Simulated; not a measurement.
# Tunnelling across a broken Te chain: predicting one gap

Set-up. Plane waves with PAW datasets at the program's default cutoffs, Fermi-Dirac smearing of 0.05 eV, chains in boxes 7.5 Å wide or more, moments seeded when the perfect chain is relaxed. PBE, no spin-orbit coupling; one bond is opened by s Å beyond its relaxed length, the other atoms of a straight cell of 12 kept, without spin, and the conductance taken at 300 K.

```tsv
run	G (G₀)	largest error term (%)	s	ln G
+1.2 Å	0.9434	12	1.2	−0.05825
+1.8 Å	0.2365	17	1.8	−1.442
+2.5 Å	0.04058	19	2.5	−3.205
+4.2 Å	0.0005541	23	4.2	−7.498
```

One run is withheld: run = +3.3 Å, with s = 3.3. Fit a straight line ln G = a + b × s to the 4 rows shown and predict it.

**Fit.** The means are 2.425 for s and −3.051 for ln G. The sum of products of deviations is −12.58 and the sum of squares in s is 5.048, so b = −12.58 / 5.048 = −2.492 and a = −3.051 − (−2.492) × 2.425 = 2.992. The residuals' standard deviation, with 2 degrees of freedom, is σ = 0.063.

**Prediction.** ln G = 2.992 + (−2.492) × 3.3 = −5.231, that is 0.00535 G₀. The run gave 0.00536 G₀ (ln G = −5.228), so the prediction less the run is −0.0031. The standard error of a prediction there, σ√(1 + 1/4 + (3.3 − 2.425)²/5.048), is 0.075, and the miss is 0.041 times that, for a point between the fitted rows. With so few rows σ is itself uncertain.

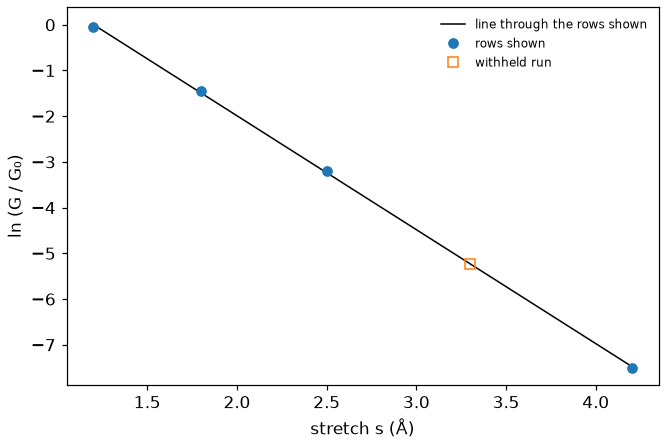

The fitted line, the rows shown and the withheld run.

Caveats: Between neighbouring runs the slope of ln G lies between −2.53 and −2.31 per Å, so one exponential is an approximation. Error terms (up to 23 %, withheld run included) bound how much a small miss can mean. Broken ends may want a moment where none was allowed. No image potential, spin-orbit coupling or relaxation; a bent or dimerised chain may be lower in energy. Series of this kind are told only where this holds: one magnetic state in all runs, error terms under 60 %, and the runs' own leads conduct as the perfect chain does. 36 of 42 did.

Measured cost of this study's runs, whether or not they are used above (SCF, transmission and DOS, PBE, Te, 12 atoms, k-mesh 1×1×4, cutoff 420 eV): 5 runs, 35 to 38 s each, on 4 threads of Arm Neoverse V2, shared host.

[Logs are printed without paths, hosts, clocks, repeated set-up lines and the standing remarks that a program may print on its own settings, such as how far it seeks lower states.]
